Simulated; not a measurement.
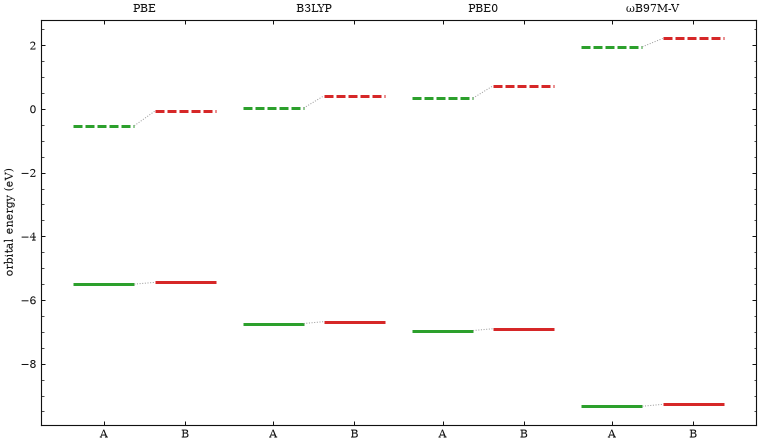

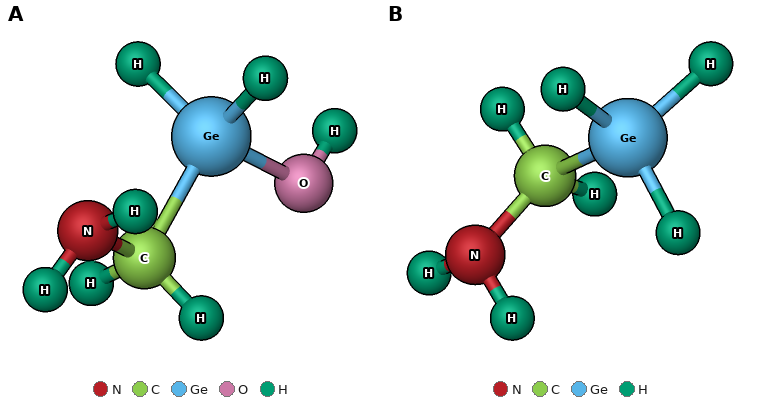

One change: A, CH₇GeNO (SMILES N[CH2][GeH2][OH]), becomes B, CH₇GeN (SMILES N[CH2][GeH3]). OH on Ge is replaced by H. HOMO (solid) and LUMO (dashed) computed in def2-TZVPP at PBE0-D4/def2-TZVP geometries, both minima by their frequencies, gas phase. Empty levels above zero depend strongly on the basis.

Q: What does the change do to HOMO and LUMO?

A: PBE: the HOMO rises by 0.05 eV, the LUMO rises by 0.45 eV, and the separation goes from 4.97 to 5.37 eV. B3LYP: the HOMO rises by 0.06 eV, the LUMO rises by 0.39 eV, and the separation goes from 6.77 to 7.09 eV. PBE0: the HOMO rises by 0.06 eV, the LUMO rises by 0.39 eV, and the separation goes from 7.30 to 7.63 eV. ωB97M-V: the HOMO rises by 0.06 eV, the LUMO rises by 0.26 eV, and the separation goes from 11.29 to 11.49 eV.

Q: Do the functionals agree on the effect?

A: They agree on the direction for both levels; the HOMO shift lies between 0.05 and 0.06 eV and the LUMO shift between 0.26 and 0.45 eV, while the separations themselves differ by up to 6.3 eV between functionals.

Known limits of this run: one conformer of each flexible molecule.
